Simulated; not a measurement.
## Molecular dynamics, with input and output: C4H8OSi (part 3 of 6)

C4H8OSi; RKS PBE0-D4/STO-3G. It belongs to a series of runs on one base structure; here: dynamics from the last frame of an earlier run.

Geometry of the input (Å):
```
O  -2.7854  -0.9468  0.7131
Si -1.3234  -1.4944  -0.0995
C  0.1249  -0.2837  0.0148
C  1.4128  -0.4119  0.2507
C  1.6938  1.0828  0.1051
C  0.1821  1.2196  -0.2069
H  -2.9114  -0.0191  0.3825
H  -0.8964  -2.7097  0.5513
H  -1.6176  -1.6781  -1.5111
H  2.0775  -1.2241  0.3862
H  2.0019  1.6401  0.9662
H  2.3497  1.3514  -0.7655
H  -0.4350  1.8388  0.4394
H  -0.0506  1.4886  -1.2471
```

The program's output, continued
```
md step   201: t =   100.50 fs  T =   275.2 K  F+E_penalty+E_count = -14021.01794282 eV  E_kin = 0.426911 eV  conserved = -14020.59103205 eV  (19 SCF iters, 3 dispersion substeps)
md step   202: t =   101.00 fs  T =   261.1 K  F+E_penalty+E_count = -14020.99581359 eV  E_kin = 0.405057 eV  conserved = -14020.59075696 eV  (19 SCF iters, 3 dispersion substeps)
md step   203: t =   101.50 fs  T =   255.3 K  F+E_penalty+E_count = -14020.98680674 eV  E_kin = 0.395954 eV  conserved = -14020.59085307 eV  (19 SCF iters, 3 dispersion substeps)
md step   204: t =   102.00 fs  T =   256.8 K  F+E_penalty+E_count = -14020.98952916 eV  E_kin = 0.398275 eV  conserved = -14020.59125385 eV  (19 SCF iters, 3 dispersion substeps)
md step   205: t =   102.50 fs  T =   262.0 K  F+E_penalty+E_count = -14020.99802232 eV  E_kin = 0.406318 eV  conserved = -14020.59170412 eV  (19 SCF iters, 3 dispersion substeps)
md step   206: t =   103.00 fs  T =   266.7 K  F+E_penalty+E_count = -14021.00561798 eV  E_kin = 0.413713 eV  conserved = -14020.59190512 eV  (19 SCF iters, 3 dispersion substeps)
md step   207: t =   103.50 fs  T =   269.3 K  F+E_penalty+E_count = -14021.00939484 eV  E_kin = 0.417676 eV  conserved = -14020.59171911 eV  (19 SCF iters, 3 dispersion substeps)
md step   208: t =   104.00 fs  T =   271.3 K  F+E_penalty+E_count = -14021.01216976 eV  E_kin = 0.420873 eV  conserved = -14020.59129709 eV  (19 SCF iters, 3 dispersion substeps)
md step   209: t =   104.50 fs  T =   276.7 K  F+E_penalty+E_count = -14021.02021648 eV  E_kin = 0.429225 eV  conserved = -14020.59099184 eV  (19 SCF iters, 3 dispersion substeps)
md step   210: t =   105.00 fs  T =   288.2 K  F+E_penalty+E_count = -14021.03805569 eV  E_kin = 0.446976 eV  conserved = -14020.59107980 eV  (19 SCF iters, 3 dispersion substeps)
md step   211: t =   105.50 fs  T =   304.8 K  F+E_penalty+E_count = -14021.06435792 eV  E_kin = 0.472823 eV  conserved = -14020.59153477 eV  (19 SCF iters, 3 dispersion substeps)
md step   212: t =   106.00 fs  T =   322.5 K  F+E_penalty+E_count = -14021.09224477 eV  E_kin = 0.500165 eV  conserved = -14020.59207981 eV  (19 SCF iters, 3 dispersion substeps)
md step   213: t =   106.50 fs  T =   335.8 K  F+E_penalty+E_count = -14021.11329782 eV  E_kin = 0.520849 eV  conserved = -14020.59244840 eV  (19 SCF iters, 3 dispersion substeps)
md step   214: t =   107.00 fs  T =   341.1 K  F+E_penalty+E_count = -14021.12160673 eV  E_kin = 0.529052 eV  conserved = -14020.59255434 eV  (18 SCF iters, 3 dispersion substeps)
md step   215: t =   107.50 fs  T =   337.1 K  F+E_penalty+E_count = -14021.11530581 eV  E_kin = 0.522859 eV  conserved = -14020.59244691 eV  (18 SCF iters, 3 dispersion substeps)
md step   216: t =   108.00 fs  T =   324.8 K  F+E_penalty+E_count = -14021.09604544 eV  E_kin = 0.503858 eV  conserved = -14020.59218768 eV  (19 SCF iters, 3 dispersion substeps)
md step   217: t =   108.50 fs  T =   307.0 K  F+E_penalty+E_count = -14021.06804860 eV  E_kin = 0.476236 eV  conserved = -14020.59181252 eV  (18 SCF iters, 3 dispersion substeps)
md step   218: t =   109.00 fs  T =   287.6 K  F+E_penalty+E_count = -14021.03740958 eV  E_kin = 0.446042 eV  conserved = -14020.59136789 eV  (19 SCF iters, 3 dispersion substeps)
md step   219: t =   109.50 fs  T =   270.9 K  F+E_penalty+E_count = -14021.01119941 eV  E_kin = 0.420244 eV  conserved = -14020.59095518 eV  (19 SCF iters, 3 dispersion substeps)
md step   220: t =   110.00 fs  T =   261.2 K  F+E_penalty+E_count = -14020.99580655 eV  E_kin = 0.405081 eV  conserved = -14020.59072575 eV  (19 SCF iters, 3 dispersion substeps)
md step   221: t =   110.50 fs  T =   260.3 K  F+E_penalty+E_count = -14020.99461736 eV  E_kin = 0.403803 eV  conserved = -14020.59081466 eV  (19 SCF iters, 3 dispersion substeps)
md step   222: t =   111.00 fs  T =   267.5 K  F+E_penalty+E_count = -14021.00608272 eV  E_kin = 0.414855 eV  conserved = -14020.59122722 eV  (19 SCF iters, 3 dispersion substeps)
md step   223: t =   111.50 fs  T =   278.5 K  F+E_penalty+E_count = -14021.02380544 eV  E_kin = 0.432035 eV  conserved = -14020.59177003 eV  (19 SCF iters, 3 dispersion substeps)
md step   224: t =   112.00 fs  T =   288.5 K  F+E_penalty+E_count = -14021.03958179 eV  E_kin = 0.447465 eV  conserved = -14020.59211720 eV  (19 SCF iters, 3 dispersion substeps)
md step   225: t =   112.50 fs  T =   294.1 K  F+E_penalty+E_count = -14021.04825884 eV  E_kin = 0.456224 eV  conserved = -14020.59203450 eV  (19 SCF iters, 3 dispersion substeps)
md step   226: t =   113.00 fs  T =   296.2 K  F+E_penalty+E_count = -14021.05111479 eV  E_kin = 0.459518 eV  conserved = -14020.59159644 eV  (19 SCF iters, 3 dispersion substeps)
md step   227: t =   113.50 fs  T =   298.8 K  F+E_penalty+E_count = -14021.05463446 eV  E_kin = 0.463454 eV  conserved = -14020.59118096 eV  (19 SCF iters, 3 dispersion substeps)
md step   228: t =   114.00 fs  T =   305.5 K  F+E_penalty+E_count = -14021.06495263 eV  E_kin = 0.473799 eV  conserved = -14020.59115392 eV  (19 SCF iters, 3 dispersion substeps)
md step   229: t =   114.50 fs  T =   31
md step   244: t =   122.00 fs  T =   288.3 K  F+E_penalty+E_count = -14021.03852786 eV  E_kin = 0.447164 eV  conserved = -14020.59136365 eV  (19 SCF iters, 3 dispersion substeps)
md step   245: t =   122.50 fs  T =   284.7 K  F+E_penalty+E_count = -14021.03276147 eV  E_kin = 0.441559 eV  conserved = -14020.59120243 eV  (19 SCF iters, 3 dispersion substeps)
md step   246: t =   123.00 fs  T =   284.8 K  F+E_penalty+E_count = -14021.03291288 eV  E_kin = 0.441684 eV  conserved = -14020.59122856 eV  (19 SCF iters, 3 dispersion substeps)
md step   247: t =   123.50 fs  T =   288.2 K  F+E_penalty+E_count = -14021.03845167 eV  E_kin = 0.446958 eV  conserved = -14020.59149403 eV  (19 SCF iters, 3 dispersion substeps)
md step   248: t =   124.00 fs  T =   292.4 K  F+E_penalty+E_count = -14021.04540509 eV  E_kin = 0.453553 eV  conserved = -14020.59185257 eV  (19 SCF iters, 3 dispersion substeps)
md step   249: t =   124.50 fs  T =   294.3 K  F+E_penalty+E_count = -14021.04859447 eV  E_kin = 0.456537 eV  conserved = -14020.59205725 eV  (19 SCF iters, 3 dispersion substeps)
these checks for a lower state are left out or cut short: stability, starts, cluster_reference, orbital_swaps, neighbouring_geometries, increment
618 factors; integrals over basis functions are off by at most 1.3e-5 eV
mean field evaluation 1760: about -14020.8599 eV, gradient 7.5e-1 eV
mean field -14020.78163936 eV, -515.2542216195 hartree, gradient 1.9e-6 eV, S^2 0.000000; 0 other end points of the search recorded, 0 dependent functions left out
the calculation of the forces begins
reference -14020.78165961 eV, -515.2542223634 hartree; 27, 27 occupied and 15, 15 virtual orbitals, 618 factors
md step   250: t =   125.00 fs  T =   292.2 K  F+E_penalty+E_count = -14021.04522962 eV  E_kin = 0.453260 eV  conserved = -14020.59196947 eV  (19 SCF iters, 3 dispersion substeps)
```

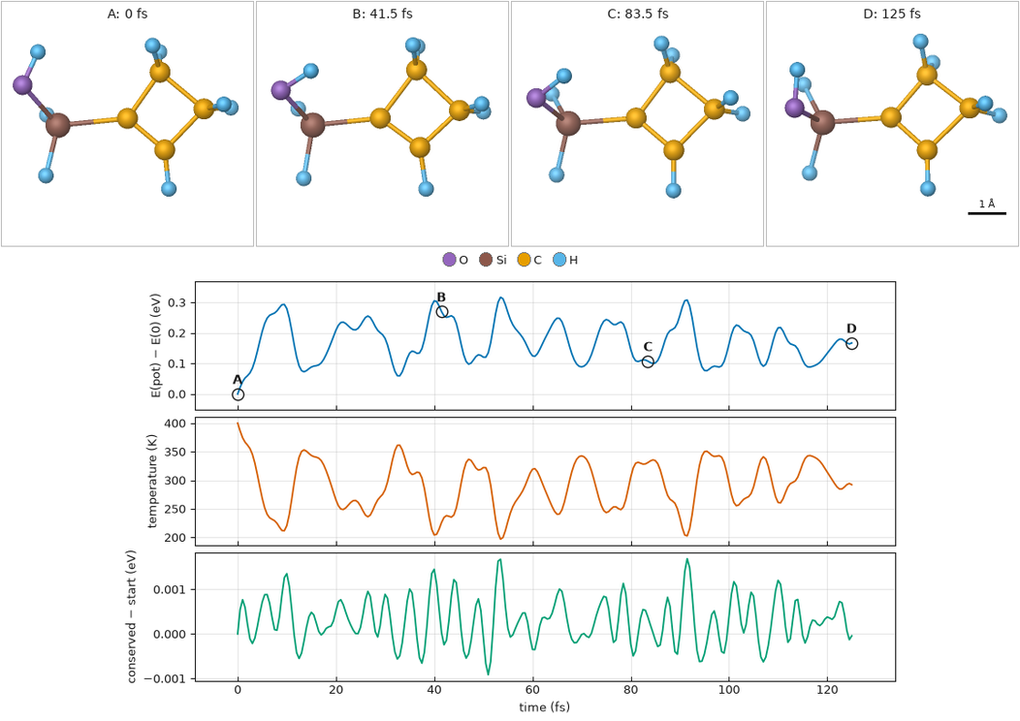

*Frames of the molecular dynamics (ball-and-stick, seen on its broad side) above the curves, on which the letters mark them.*

The trajectory kept here has 251 frames over 125 fs. The temperature starts at 400 K, ranges from 197 to 400 K and averages 295 K over the second half. The potential energy ends 0.167 eV above its first value. The conserved quantity stays within 0.0026 eV. After an unweighted best fit of the last frame on the first, the root-mean-square displacement is 0.53 Å, and H8 has moved furthest (0.84 Å).

```
Total energy: -14021.04524986 eV, -515.2639091266 hartree
Atom 0 at    -2.522894    -1.114545     1.050740 Å, force     0.335386    -0.156150    -0.492948 eV/Å
Atom 1 at    -1.404927    -1.399851    -0.274158 Å, force    -1.155860     0.330713     0.459914 eV/Å
Atom 2 at     0.046091    -0.265829    -0.060428 Å, force     0.524607    -1.274450    -0.235171 eV/Å
Atom 3 at     1.247381    -0.389831     0.543782 Å, force    -0.211464     2.572547    -0.435861 eV/Å
Atom 4 at     1.659416     1.132930     0.229152 Å, force     1.779317    -4.185715    -1.725826 eV/Å
Atom 5 at     0.338091     1.122889    -0.568409 Å, force    -1.335569     2.421508     0.115908 eV/Å
Atom 6 at    -2.975743    -0.235657     0.765869 Å, force     0.360246    -0.452221     0.068981 eV/Å
Atom 7 at    -0.953379    -2.795356    -0.280477 Å, force    -0.299541     0.520770     0.118105 eV/Å
Atom 8 at    -2.182795    -1.058032    -1.472950 Å, force     0.626954    -0.225632     0.084861 eV/Å
Atom 9 at     1.725609    -1.155300     1.139159 Å, force     0.315932    -0.515253     0.310323 eV/Å
Atom 10 at     1.778877     1.686055     1.131384 Å, force    -0.150889     1.342843     1.000000 eV/Å
Atom 11 at     2.578256     1.203530    -0.438523 Å, force    -0.985277     0.191630     1.023296 eV/Å
Atom 12 at    -0.374439     1.922120    -0.245278 Å, force     0.240994    -0.447453    -0.274395 eV/Å
Atom 13 at     0.487335     1.229150    -1.654821 Å, force    -0.044837    -0.123137    -0.017189 eV/Å
Dipole moment:     0.044128     0.139939    -0.207044 e Å
Checks for a lower state left out: stability, starts, cluster_reference, orbital_swaps, neighbouring_geometries, increment
```

Trajectory as extended XYZ (Å, eV, eV/Å), 56 of the 251 frames kept, from step=0 to step=250
```
14
Properties=species:S:1:pos:R:3:forces:R:3 step=0 time_fs=0.0 energy=-14021.21238 temperature=400.0
O    -2.7854   -0.9468    0.7131    1.2760  -1.7459   0.1286
Si   -1.3234   -1.4944   -0.0995   -0.3865   1.0454   0.5236
C     0.1249   -0.2837    0.0148   -3.2063  -1.1975  -0.1800
C     1.4128   -0.4119    0.2507    1.0168   1.5011   0.0607
C     1.6938    1.0828    0.1051    0.8165   0.0482  -1.8805
C     0.1821    1.2196   -0.2069   -0.5074  -0.1375  -0.7485
H    -2.9114   -0.0191    0.3825   -0.0673   1.2574  -0.5845
H    -0.8964   -2.7097    0.5513   -0.2230  -0.1406  -0.1260
H    -1.6176   -1.6781   -1.5111    0.0680  -0.1781   0.0533
H     2.0775   -1.2241    0.3862    0.9470  -1.3157   0.4287
H     2.0019    1.6401    0.9662    0.5685   0.4391   1.1691
H     2.3497    1.3514   -0.7655   -0.3701  -0.1186   0.7066
H    -0.4350    1.8388    0.4394   -0.0767   0.3533   0.5420
H    -0.0506    1.4886   -1.2471    0.1446   0.1896  -0.0933
14
Properties=species:S:1:pos:R:3:forces:R:3 step=5 time_fs=2.5 energy=-14021.14345 temperature=355.5
O    -2.7870   -0.9515    0.7154    1.0750  -0.6506  -0.2221
Si   -1.3231   -1.4889   -0.1045    0.0207   0.8525   1.8594
C     0.1178   -0.2880    0.0148   -2.6906  -1.3066  -0.5891
C     1.4097   -0.4075    0.2662    2.3498  -0.0902   0.0684
C     1.6827    1.0875    0.0949    2.0597  -0.6235  -1.3529
C     0.1805    1.2086   -0.2232   -0.8781   0.9452   0.8896
H    -2.8601    0.0220    0.4396    0.0598   0.1809  -0.1690
H    -0.8332   -2.6931    0.5405   -0.4389  -0.0440  -0.2039
H    -1.6262   -1.6759   -1.4649   -0.1705  -0.3468  -1.2010
H     2.1698   -1.2122    0.3987   -0.9237   0.3017   0.2157
H     1.9997    1.5768    1.0040    0.3922   0.6342   0.6215
H     2.4275    1.2752   -0.7497   -1.1377   0.2776   1.0727
H    -0.4308    1.8106    0.4845    0.4487  -0.0954  -0.1287
H    -0.0403    1.5795   -1.2157   -0.1664  -0.0349  -0.8606
14
Properties=species:S:1:pos:R:3:forces:R:3 step=9 time_fs=4.5 energy=-14021.03924 temperature=288.7
O    -2.7852   -0.9574    0.7167    0.8528   1.1501  -0.5482
Si   -1.3228   -1.4832   -0.1059   -0.0767   0.3868   1.4226
C     0.1025   -0.2960    0.0128   -0.8257  -0.9722  -0.5864
C     1.4149   -0.4036    0.2787    1.3429  -0.4847  -0.2691
C     1.6806    1.0892    0.0821    1.8452  -0.5897   2.0252
C     0.1763    1.2029   -0.2338   -0.8317   1.6062   0.5198
H    -2.8176    0.0674    0.4758    0.0892  -1.5360   0.2671
H    -0.8006   -2.6823    0.5236   -0.5123  -0.0779  -0.1616
H    -1.6389   -1.6881   -1.4725   -0.0958  -0.2635  -0.8868
H     2.2129   -1.1981    0.4192   -1.5133   0.6733   0.1621
H     2.0148    1.5527    1.0614   -0.3025   0.0042  -1.2753
H     2.4461    1.2252   -0.6951   -0.2869   0.7982  -0.2320
H    -0.4109    1.7864    0.5180    0.4669  -0.0961  -0.3984
H    -0.0377    1.6502   -1.2221   -0.1521  -0.5988  -0.0390
14
Properties=species:S:1:pos:R:3:forces:R:3 step=14 time_fs=7.0 energy=-14020.95089 temperature=231.7
O    -2.7801   -0.9614    0.7167    0.8954   0.3077  -0.3100
Si   -1.3229   -1.4754   -0.1052   -0.7714  -0.4707  -0.2075
C     0.0807   -0.3101    0.0078    1.9597   0.0200  -0.3391
C     1.4259   -0.4002    0.2929   -2.0707   0.6881  -1.0260
C     1.6855    1.0884    0.0753    0.4148  -1.0839   3.2776
C     0.1677    1.2028   -0.2451    0.1570   1.2349  -0.1639
H    -2.7612    0.0519    0.5330   -0.1135  -0.5089   0.0906
H    -0.7870   -2.6741    0.4947   -0.4608  -0.2503   0.0016
H    -1.6581   -1.7156   -1.5213    0.2131   0.0622   0.5139
H     2.1947   -1.1532    0.4549   -0.2532  -0.6270   0.3966
H     2.0186    1.5255    1.0689   -0.4132   0.1857  -1.3291
H     2.4602    1.2061   -0.6455    0.7027   1.0330  -1.4619
H    -0.3647    1.7544    0.5417   -0.1126   0.4167  -0.0450
H    -0.0425    1.7050   -1.2299   -0.1471  -1.0075   0.6023
14
Properties=species:S:1:pos:R:3:forces:R:3 step=18 time_fs=9.0 energy=-14020.92000 temperature=212.1
O    -2.7736   -0.9637    0.7157    0.8194  -1.5871  -0.0393
Si   -1.3240   -1.4699   -0.1048   -1.1648  -1.1249  -0.9744
C     0.0695   -0.3214    0.0026    3.2572   0.9700  -0.1722
C     1.4284   -0.3954    0.3008   -3.6708   1.0838  -1.3805
C     1.6916    1.0840    0.0806    0.4986  -1.3537   0.0471
C     0.1611    1.2071   -0.2543    0.9971   0.2441   0.6022
H    -2.7199    0.0165    0.5833   -0.1686   1.5800  -0.1248
H    -0.7960   -2.6775    0.4710   -0.3783  -0.3323   0.1208
H    -1.6657   -1.7362   -1.5442    0.3247   0.2671   1.0795
H     2.1638   -1.1387    0.4998    0.5661  -1.3575   0.5589
H     2.0055    1.5125    1.0219    0.1473   1.0197   0.5878
H     2.4934    1.2332   -0.6598   -0.4970   0.6023  -0.3683
H    -0.3301    1.7443    0.5568   -0.4496   0.6140   0.1069
H    -0.0530    1.7083   -1.2147   -0.2811  -0.6255  -0.0438
14
Properties=species:S:1:pos:R:3:forces:R:3 step=23 time_fs=11.5 energy=-14021.05054 temperature=295.6
O    -2.7629   -0.9710    0.7144    0.5038   0.1556  -0.0238
Si   -1.3275   -1.4651   -0.1060   -0.7916  -1.5865  -0.7493
C     0.0697   -0.3311   -0.0048    2.9221   1.7632  -0.1369
C     1.4164   -0.3860    0.3048   -1.7274  -1.1507  -0.5830
C     1.7016    1.0729    0.0869    0.6855  -0.1602  -1.9775
C     0.1573    1.2134   -0.2622    1.2675  -0.4941   2.1968
H    -2.6776    0.0412    0.6420   -0.2583   0.0495   0.0858
H    -0.8276   -2.6987    0.4479   -0.3128  -0.1920   0.1625
H    -1.6587   -1.7479   -1.5190    0.1767   0.2897   0.5549
H     2.1440   -1.1804    0.5818   -0.6955   0.2251  -0.0123
H     1.9975    1.5508    0.9960    0.3181   1.0201   1.1652
H     2.5052    1.2962   -0.6935   -1.4076  -0.1325   0.7076
H    -0.3091    1.7615    0.5772   -0.3112   0.2084  -0.4437
H    -0.0818    1.6823   -1.2033   -0.3694   0.0043  -0.9463
14
Properties=species:S:1:pos:R:3:forces:R:3 step=27 time_fs=13.5 energy=-14021.13974 temperature=353.1
O    -2.7528   -0.9768    0.7133    0.2118   1.8920   0.1872
Si   -1.3315   -1.4637   -0.1081   -0.0078  -1.5886   0.2128
C     0.0803   -0.3327   -0.0113    1.3150   1.8941  -0.2114
C     1.4000   -0.3818    0.3058    0.3440  -2.3545   0.3319
C     1.7118    1.0633    0.0858    0.1587   1.8223   0.1998
C     0.1587    1.2170   -0.2614    0.8852  -0.2655   1.5060
H    -2.6545    0.0706    0.6912   -0.3383  -1.5545   0.0789
H    -0.8664   -2.7241    0.4362   -0.2624   0.0425   0.1325
H    -1.6455   -1.7451   -1.4749   -0.1066   0.1334  -0.6036
H     2.1048   -1.2115    0.6491   -1.1752   1.0722  -0.4915
H     2.0032    1.6224    1.0197   -0.2335  -0.4292  -0.7090
H     2.4600    1.3439   -0.6961   -0.6117  -0.3667   0.1939
H    -0.3064    1.7859    0.5772   -0.1843  -0.1061  -0.6714
H    -0.1193    1.6578   -1.2281    0.0049  -0.1914  -0.1562
14
Properties=species:S:1:pos:R:3:forces:R:3 step=32 time_fs=16.0 energy=-14021.11966 temperature=340.4
O    -2.7396   -0.9785    0.7126   -0.1966   0.6565   0.3703
Si   -1.3366   -1.4650   -0.1102    0.6744  -1.3512   0.8296
C     0.0985   -0.3264   -0.0203   -1.2965   1.5973  -0.3209
C     1.3812   -0.3863    0.3085    1.5599  -1.1592   0.6227
C     1.7245    1.0593    0.0860   -1.5291   2.3365   1.9778
C     0.1643    1.2203   -0.2546    0.4283  -0.2385  -0.3941
H    -2.6428    0.0360    0.7562   -0.1780  -0.1898   0.0099
H    -0.9285   -2.7531    0.4285   -0.1178   0.2210   0.0954
H    -1.6352   -1.7350   -1.4546   -0.2946   0.0276  -1.3475
H     2.0008   -1.2009    0.7093    0.0139   0.0293  -0.2222
H     1.9988    1.6875    1.0128   -0.2940  -1.2487  -1.2502
H     2.3790    1.3861   -0.6971    0.9151  -0.2071  -1.1166
H    -0.3141    1.8117    0.5446   -0.2915  -0.0795  -0.1856
H    -0.1630    1.6158   -1.2621    0.6064  -0.3943   0.9313
```

Time and hardware: the PBE0-D4/STO-3G dynamics run behind this (14 atoms in its input) took 10 min on one thread of Arm Neoverse V1. The command was `dft run input.yaml --threads 1 --pin off --max-ram 2048MiB --backend cpu --events-out ev --progress --plain --runs-dir out`. The host was shared with other jobs. The program was a development build.
